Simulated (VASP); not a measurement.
# Single-point calculation, with input and output: BeS

System: BeS (2 atoms in the cell).
Method: DFT, plane waves, PAW, settings varied from a PBE run (VASP 6.6.1).

The structure was built on a prototype by a generator. The geometry comes from this level: r2SCAN (a point of a series of strains).

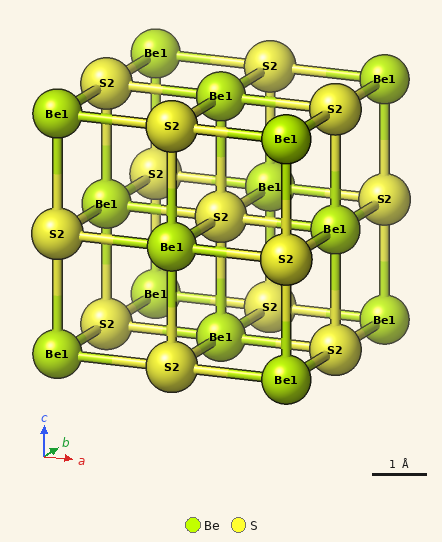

Figure 1. The structure as given in the input (ball-and-stick view of the cell 4 times as large as that of the calculation, set on its symmetry axes, seen slightly off an axis; atoms are numbered from 1 in the order of the input). Near neighbours in the crystal (not all of them lie inside the picture): Be has 6 S at 2.32 Å; S has 6 Be at 2.32 Å.

## INCAR
```
ENCUT = 520.000000
SIGMA = 0.020000
EDIFF = 1.00e-07
PREC = Accurate
IBRION = -1
ISIF = 2
ISMEAR = -1
NBANDS = 11
NELM = 120
NSW = 0
LASPH = .TRUE.
LCHARG = .FALSE.
LWAVE = .FALSE.
GGA = RE
LREAL = Auto
```

## KPOINTS
```
KPOINTS created by Atomic Simulation Environment
0
Gamma
10 10 10
0 0 0
```

## POSCAR
```
Be S
 1.0000000000000000
     0.0000000000000000    2.3172971969456797    2.3172971969456797
     2.3172971969456797    0.0000000000000000    2.3172971969456797
     2.3172971969456797    2.3172971969456797    0.0000000000000000
 Be  S
   1   1
Cartesian
  0.0000000000000000  0.0000000000000000  0.0000000000000000
  2.3172971969456793  2.3172971969456793  2.3172971969456793
```

Command:
```bash
mpirun -np 1 vasp_std
```

## OSZICAR
```
N       E                     dE             d eps       ncg     rms          rms(c)
DAV:   1     0.195571057783E+02    0.19557E+02   -0.39097E+03  1034   0.630E+02
DAV:   2    -0.727552223902E+01   -0.26833E+02   -0.25526E+02  1328   0.114E+02
DAV:   3    -0.841999263939E+01   -0.11445E+01   -0.11418E+01  1331   0.229E+01
DAV:   4    -0.842628441670E+01   -0.62918E-02   -0.62908E-02  1315   0.196E+00
DAV:   5    -0.842632235121E+01   -0.37935E-04   -0.37934E-04  1345   0.135E-01    0.694E+00
DAV:   6    -0.835417728044E+01    0.72145E-01   -0.17722E-01  1221   0.178E+00    0.466E+00
DAV:   7    -0.835577257928E+01   -0.15953E-02   -0.71497E-02  1340   0.132E+00    0.164E+00
DAV:   8    -0.835648290981E+01   -0.71033E-03   -0.71241E-03  1180   0.401E-01    0.277E-01
DAV:   9    -0.835647229869E+01    0.10611E-04   -0.17452E-04  1208   0.859E-02    0.285E-02
DAV:  10    -0.835649965345E+01   -0.27355E-04   -0.27185E-05  1200   0.354E-02    0.194E-02
DAV:  11    -0.835650086257E+01   -0.12091E-05   -0.73022E-06  1266   0.151E-02    0.135E-03
DAV:  12    -0.835650091708E+01   -0.54513E-07   -0.20659E-07  1226   0.347E-03
   1 F= -.83565009E+01 E0= -.83565009E+01  d E =-.348076E-11
```

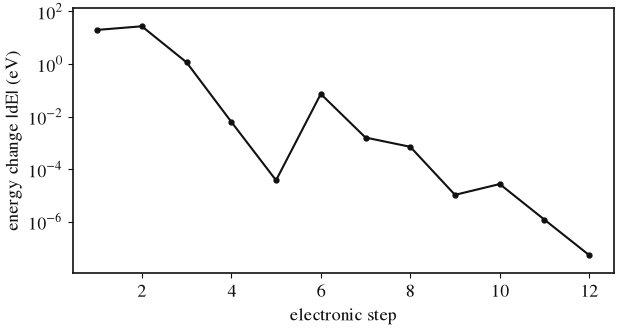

Figure 2. Convergence of the self-consistent field: energy change |dE| against the electronic step. It takes 12 electronic steps. The density is held fixed in the first few steps, and dE rises again when its update begins.

## Parts of OUTCAR
```
k-points           NKPTS =     47   k-points in BZ     NKDIM =     47   number of bands    NBANDS=     11

   NELECT =       8.0000    total number of electrons

   dimension x,y,z NGX =    24 NGY =   24 NGZ =   24
   dimension x,y,z NGXF=    48 NGYF=   48 NGZF=   48

  energy-cutoff  :      520.00
  volume of cell :       24.89
      direct lattice vectors                 reciprocal lattice vectors
     0.000000000  2.317297197  2.317297197    -0.215768612  0.215768612  0.215768612
     2.317297197  0.000000000  2.317297197     0.215768612 -0.215768612  0.215768612
     2.317297197  2.317297197  0.000000000     0.215768612  0.215768612 -0.215768612

 k-points in reciprocal lattice and weights: KPOINTS created by Atomic Simulation Env
   0.00000000  0.00000000  0.00000000       0.001
   0.10000000  0.00000000  0.00000000       0.008
   0.20000000  0.00000000  0.00000000       0.008
   0.30000000  0.00000000  0.00000000       0.008
   0.40000000  0.00000000  0.00000000       0.008
   0.50000000  0.00000000  0.00000000       0.004
   0.10000000  0.10000000  0.00000000       0.006
   0.20000000  0.10000000  0.00000000       0.024
   0.30000000  0.10000000  0.00000000       0.024
   0.40000000  0.10000000  0.00000000       0.024
   0.50000000  0.10000000  0.00000000       0.024
  -0.40000000  0.10000000  0.00000000       0.024
  -0.30000000  0.10000000  0.00000000       0.024
  -0.20000000  0.10000000  0.00000000       0.024
  -0.10000000  0.10000000  0.00000000       0.012
   0.20000000  0.20000000  0.00000000       0.006
   0.30000000  0.20000000  0.00000000       0.024
   0.40000000  0.20000000  0.00000000       0.024
   0.50000000  0.20000000  0.00000000       0.024
  -0.40000000  0.20000000  0.00000000       0.024
  -0.30000000  0.20000000  0.00000000       0.024
  -0.20000000  0.20000000  0.00000000       0.012
   0.30000000  0.30000000  0.00000000       0.006
   0.40000000  0.30000000  0.00000000       0.024
   0.50000000  0.30000000  0.00000000       0.024
  -0.40000000  0.30000000  0.00000000       0.024
  -0.30000000  0.30000000  0.00000000       0.012
   0.40000000  0.40000000  0.00000000       0.006
   0.50000000  0.40000000  0.00000000       0.024
  -0.40000000  0.40000000  0.00000000       0.012
   0.50000000  0.50000000  0.00000000       0.003
   0.30000000  0.20000000  0.10000000       0.024
   0.40000000  0.20000000  0.10000000       0.048
   0.50000000  0.20000000  0.10000000       0.048
  -0.40000000  0.20000000  0.10000000       0.024
   0.40000000  0.30000000  0.10000000       0.024
   0.50000000  0.30000000  0.10000000       0.048
  -0.40000000  0.30000000  0.10000000       0.048
  -0.30000000  0.30000000  0.10000000       0.048
  -0.20000000  0.30000000  0.10000000       0.024
   0.50000000  0.40000000  0.10000000       0.024
  -0.40000000  0.40000000  0.10000000       0.048
  -0.30000000  0.40000000  0.10000000       0.024
  -0.40000000  0.50000000  0.10000000       0.012
  -0.40000000  0.40000000  0.20000000       0.024
  -0.30000000  0.40000000  0.20000000       0.024
  -0.30000000  0.50000000  0.20000000       0.012

 E-fermi :   7.0537

 k-point     1 :       0.0000    0.0000    0.0000
  band No.  band energies     occupation
      1      -8.4382      2.00000
      2       6.3609      2.00000
      3       6.3609      2.00000
      4       6.3609      2.00000
      5      12.0009      0.00000
      6      15.4618      0.00000
      7      15.4618      0.00000
      8      15.4618      0.00000
      9      16.3456      0.00000
     10      16.3456      0.00000
     11      16.3456      0.00000

 k-point     2 :       0.1000    0.0000    0.0000
  band No.  band energies     occupation
      1      -8.2905      2.00000
      2       5.4405      2.00000
      3       6.3175      2.00000
      4       6.3175      2.00000
      5      12.4000      0.00000
      6      14.8686      0.00000
      7      14.8686      0.00000
      8      15.0632      0.00000
      9      16.0168      0.00000
     10      16.0168      0.00000
     11      16.7715      0.00000

 k-point     3 :       0.2000    0.0000    0.0000
  band No.  band energies     occupation
      1      -7.8627      2.00000
      2       3.5640      2.00000
      3       6.2262      2.00000
      4       6.2262      2.00000
      5      12.1910      0.00000
      6      13.1997      0.00000
      7      13.1997      0.00000
      8      15.7597      0.00000
      9      17.0806      0.00000
     10      17.0806      0.00000
     11      17.2399      0.00000

 k-point     4 :       0.3000    0.0000    0.0000
  band No.  band energies     occupation
      1      -7.2159      2.00000
      2       1.6220      2.00000
      3       6.1565      2.00000
      4       6.1565      2.00000
      5      11.5032      0.00000
      6      11.8403      0.00000
      7      11.8403      0.00000
      8      16.6295      0.00000
      9      18.4231      0.00000
     10      18.7656      0.00000
     11      18.7656      0.00000

 k-point     5 :       0.4000    0.0000    0.0000
  band No.  band energies     occupation
      1      -6.5218      2.00000
      2       0.0811      2.00000
      3       6.1362      2.00000
      4       6.1362      2.00000
      5      10.9564      0.00000
      6      10.9564      0.00000
      7      11.0072      0.00000
      8      16.8472      0.00000
      9      20.4938      0.00000
     10      20.7980      0.00000
     11      20.7980      0.00000

 [... the levels of 41 k-points are left out ...]

 k-point    47 :      -0.3000    0.5000    0.2000
  band No.  band energies     occupation
      1      -5.1129      2.00000
      2       0.7801      2.00000
      3       1.7914      2.00000
      4       2.7736      2.00000
      5      10.5783      0.00000
      6      13.3722      0.00000
      7      14.4950      0.00000
      8      17.4063      0.00000
      9      19.4573      0.00000
     10      20.7368      0.00000
     11      24.7269      0.00000

  Total        0.1928762      0.1928762      0.1928762     -0.0000000      0.0000000     -0.0000000
  in kB       12.4169222     12.4169222     12.4169222     -0.0000000      0.0000000     -0.0000000
  external PRESSURE =      12.4169222 kB  Pullay stress =       0.0000000 kB

 POSITION                                       TOTAL-FORCE (eV/Angst)
 -----------------------------------------------------------------------------------
      0.00000      0.00000      0.00000         0.000000      0.000000      0.000000
      2.31730      2.31730      2.31730        -0.000000     -0.000000     -0.000000
 -----------------------------------------------------------------------------------
    total drift:                               -0.000000     -0.000000      0.000000

  FREE ENERGIE OF THE ION-ELECTRON SYSTEM (eV)
  ---------------------------------------------------
  free  energy   TOTEN  =        -8.3565009171 eV

  energy  without entropy=       -8.3565009171  energy(sigma->0) =       -8.35650092
```

## Summary

- outcome: converged
- space group (tolerance 0.01 Å): Fm-3m (225)
- electrons treated: 8
- free energy: −8.3565 eV
- Fermi energy: 7.054 eV
- band gap: 1.05 eV
- pressure: 1.24 GPa
- largest force (length of the vector): under 0.001 eV/Å
- hardware: 1 CPU thread, shared host
- wall time: 11 s
- peak memory: 0.14 GiB

## Notes

Settings chosen away from the usual ones: GGA = RE; METAGGA = null; LREAL = Auto.

Hardware: one MPI rank of Intel Xeon Platinum 8488C. The machine was shared with other jobs.
